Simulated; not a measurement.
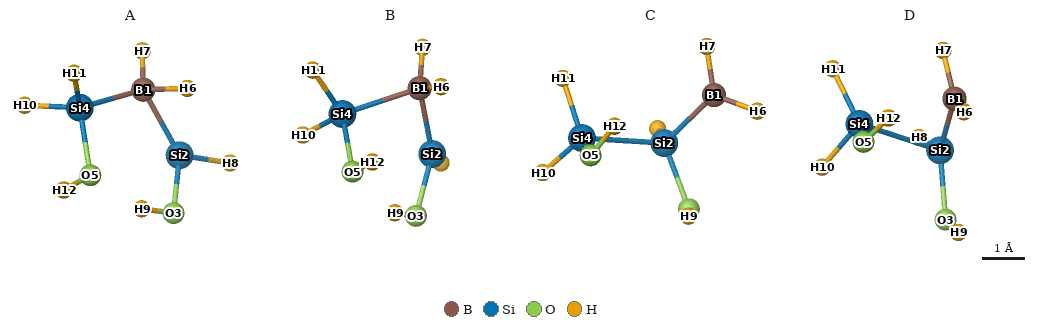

4 geometries from one relaxation of BSi$_{2}$H$_{7}$O$_{2}$ (coarse preliminary run), in shuffled order. A ball-and-stick model, seen at a tilt.

The start comes from a force field.

The calculation used RKS PBE-D4/def2-SVP. Settings: force threshold 0.03 eV/Å; at most 200 steps.

Put them in the order of the run, from the start to the converged end.

Answer. C, D, B, A. They are steps 0, 15, 32, 55, at +1.534 eV, +0.753 eV, +0.149 eV relative to the last. H8 moves most after the best rigid fit: 2.41 Å. By element the largest moves are H 2.41 Å, B 1.35 Å, Si 0.95 Å, O 0.94 Å. Among the contacts that change: B1–Si4 3.383 → 1.995 Å, Si2–Si4 2.283 → 3.207 Å, Si4–O5 1.652 → 1.740 Å, Si2–H8 1.425 → 1.508 Å. New bonds form, among them: B1–Si4 (3.38 → 2.00 Å). Bonds break, among them: Si2–Si4 (2.28 → 3.21 Å). Bond angles that change, for instance: Si2–B1–H6 122.4° → 78.1°, B1–Si2–H8 110.8° → 130.5°, B1–Si2–O3 109.5° → 121.3°. Among other motions, groups turn about Si4–O5 by about 110°. Over 51 accepted moves (55 points after the start) the energy falls by 1.534 eV. Largest force component: 1.9 eV/Å at the start, 0.024 eV/Å at the end. The line search rejected the trial steps at points 19, 36, 52, 54 of the run, counted from 0. Cost: 76 s on 4 threads of Arm Neoverse V1, with other jobs on the host.
